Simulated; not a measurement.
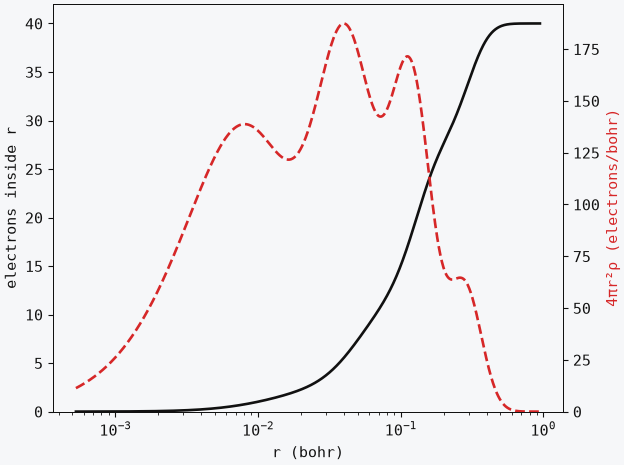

System: the americium ion Am⁵⁵⁺, configuration [Kr] 4d4 (high spin). The calculation used the in-house radial solver at this level: scalar-relativistic Kohn-Sham, BLYP, spin-polarised, spherical densities, finite nucleus.

The plot shows the number of electrons inside radius r (solid) and the radial density 4πr²ρ (dashed).

What does the plot show?

Answer. The count levels off at 40 electrons. Half of them lie within 0.129 bohr, 90 % within 0.336 bohr and 99 % within 0.484 bohr. The radial density has minima at 0.0164, 0.0726 and 0.230 bohr, where the count stands at 1.8, 10.8 and 29.6; these part the shells that the density resolves.

The run behind this needed 0.2 s (wall time) on one thread (processor not recorded).
